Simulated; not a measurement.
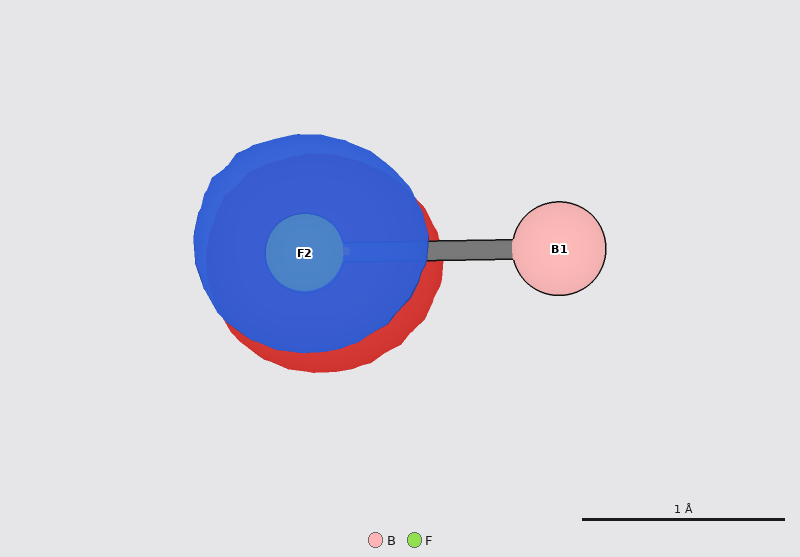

*BF (SMILES [B]F). The HOMO−1 at ±0.4 Å⁻³ᐟ² (red and blue are the two phases), seen from one side.*

Geometry: PBE0-D4/def2-TZVP.

Method: RKS PBE0-D4/def2-TZVPP.

> What is the character of this orbital?

Its weight (Hirshfeld) is mainly on F2 (about 85 %). It is one of a degenerate set, so its orientation is arbitrary. Its energy is −14.94 eV.

Timing: the PBE0-D4/def2-TZVPP single point behind this (2 atoms in its input) needed 0.36 s (wall time) on 2 threads of AMD EPYC 7R13. The host was shared, so the time is rough. The program was a development build.
